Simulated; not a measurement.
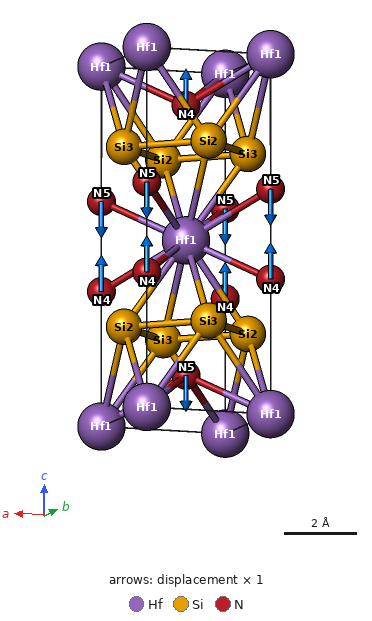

A relaxation of solid HfSi2N2 (a generated structure, set up in I4/mmm) (coarse preliminary run). The starting structure is drawn; blue arrows show the displacements (the part carried along by the change of the cell is left out), at their true length.

Style: ball-and-stick. Shown: the conventional cell (2 times the calculation's cell), from a free direction. Lengths and directions refer to the drawn axes.

Method: DFT PBE, scalar-relativistic, plane waves, PAW. (plane-wave cutoff 420 eV; k-point mesh 6 × 6 × 6; occupations gaussian; smearing width 0.1 eV; no spin polarisation; cell and atoms relaxed; force threshold 0.04 eV/Å; at most 70 steps)

Question: What did the optimiser do to the structure, and how much energy did it gain?

Answer: The largest moves relative to the cell, 1.05 Å, are those of N4 and N5. N4 goes along +c. Si and Hf stay in place. Cell: a = b 3.678 → 3.200 Å (−13.0 %), c 10.170 → 14.346 Å (+41.1 %). Volume +6.8 %. Among the contacts that change: N4–N5 2.542 → 1.490 Å, Si2–N4 2.235 → 3.261 Å, Hf1–Si2 3.138 → 3.927 Å, Hf1–N4 2.894 → 2.382 Å. Among the angles between lasting bonds that change: Hf1–N5–Hf1 127.9° → 143.6°, Hf1–N5–Hf1 78.9° → 84.4°. The space group stays I4/mmm (No. 139). The energy falls by 3.653 eV per cell of the calculation in 19 accepted moves (23 points after the start). Largest force component: 0.76 eV/Å at the start, 0.0072 eV/Å at the end. Pressure: −12.52 GPa at the start and 0.06 GPa at the end. The line search rejected the trial step at point 10 of the run. At 3 points the geometry stayed and the basis and grid were re-selected for the new cell (energy shift of 0.102 eV per cell of the calculation at most each time).

The PBE cell relaxation behind this (5 atoms in its input) needed 3.7 min of wall time on one thread of Intel Xeon at 2.5 GHz (Skylake/Cascade Lake), with a peak memory of 0.41 GiB. The command was `dft run input.yaml --threads 1 --pin off --max-ram 2560MiB --backend cpu --events-out ev --progress --plain --runs-dir out`. The host was shared, so the time is rough. The program was a development build.
